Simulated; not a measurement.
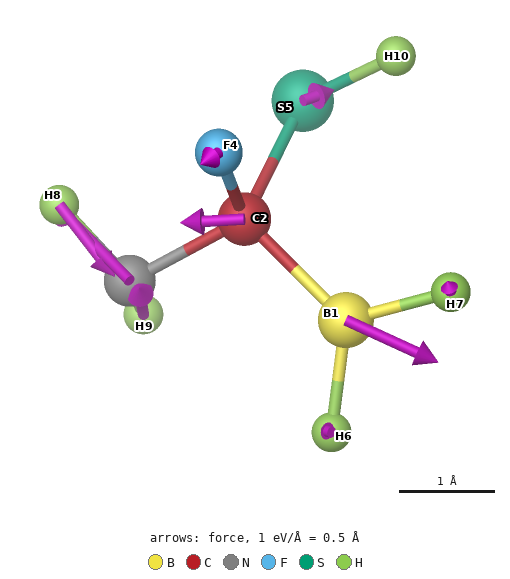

Starting geometry of CH5BFNS (coarse preliminary run) with the computed forces as purple arrows. Style: ball-and-stick. Shown at a tilt.

The start comes from a force field.

The calculation used RKS PBE-D4/def2-SVP.

The input:
```yaml
crystal:
  periodic: [false, false, false]
  atoms:
    - {symbol: B, position_ang: [-1.115800, 0.508800, -0.453500]}
    - {symbol: C, position_ang: [0.145500, -0.286700, -0.127800]}
    - {symbol: N, position_ang: [-0.045800, -0.970300, 1.138100]}
    - {symbol: F, position_ang: [0.418400, -1.209300, -1.130500]}
    - {symbol: S, position_ang: [1.591300, 0.828100, -0.082900]}
    - {symbol: H, position_ang: [-2.080800, 0.581200, 0.279700]}
    - {symbol: H, position_ang: [-1.205800, 1.164000, -1.472100]}
    - {symbol: H, position_ang: [0.868800, -1.552900, 1.304200]}
    - {symbol: H, position_ang: [-0.028200, -0.247600, 1.965700]}
    - {symbol: H, position_ang: [1.535500, 1.133400, -1.417800]}
basis:
  gaussian: {orbitals: def2-SVP}
hamiltonian: {xc: pbe, dispersion: d4}
relax: {f_tol: 0.03, max_steps: 200}
```

Launched with:
```bash
dft run in.yaml --threads 4 --pin off --events-out ev --progress --plain --max-ram 10444MiB
```

Is this structure relaxed? If not, where do the atoms go?

Answer. It isn't relaxed: the largest force vector, on N3, is 3.01 eV/Å. The final displacements have little in common with the starting forces (cosine between the two patterns 0.22). The largest move after the best rigid fit is that of S5, 1.12 Å. Largest moves by element: S 1.12 Å, H 0.96 Å, B 0.50 Å, C 0.39 Å, F 0.32 Å, N 0.20 Å. Some distances before and after: B1–S5 2.751 → 1.955 Å, C2–S5 1.826 → 2.603 Å, N3–S5 2.721 → 3.432 Å, C2–N3 1.451 → 1.326 Å. New bonds form: B1–S5 (2.75 → 1.96 Å). Bonds break: C2–S5 (1.83 → 2.60 Å). Among the angles between lasting bonds that change: B1–C2–N3 108.8° → 126.6°, C2–N3–H8 105.8° → 122.2°, H8–N3–H9 102.8° → 119.2°. After 13 accepted moves (14 points after the start) the energy has fallen by 160.7 kJ/mol. The largest force component goes from 2.5 to 0.025 eV/Å. The line search rejected the trial step at point 10 of the run, counted from 0.

Cost: a run of the calculation behind this (10 atoms in its input) took 11 s (wall time) on 4 threads of Intel Xeon 6975P-C. The host was shared with other jobs. The program was a development build.
